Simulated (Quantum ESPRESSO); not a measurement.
# Ring statistics of amorphous Si₇Ge₃

Amorphous Si₇Ge₃ at 3.16 g/cm³. 120 atoms were melted at 3500 K with Tersoff's potential (1989) and cooled to 700 K at 30 K/ps, and the energy was minimised. The density was set from the start.

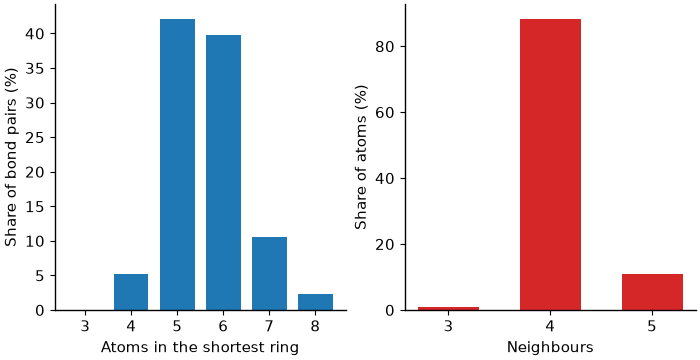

For every two bonds that meet at an atom, the left panel takes the smallest closed loop of bonds that runs through both. In crystalline silicon, germanium and diamond this is always a ring of six. Here 40 % of the pairs close in six atoms, 42 % in five and 11 % in seven. 88 % of the atoms have four neighbours, 11 % five and 1 % three. Odd rings can't occur in a diamond lattice, so they measure how far the network is from a crystal. Carefully made models of amorphous silicon and germanium hold more sixes than fives; so fast a quench doesn't get there.

Unless a measurement is named, the values are calculated.

Measured cost: 12 min on 4 MPI ranks of Arm Neoverse V2, shared host (Quantum ESPRESSO's pw.x, SCF, PBE, Si7Ge3, 120 atoms, k-mesh 1×1×1).

[This study's Quantum ESPRESSO runs used version 7.5.]
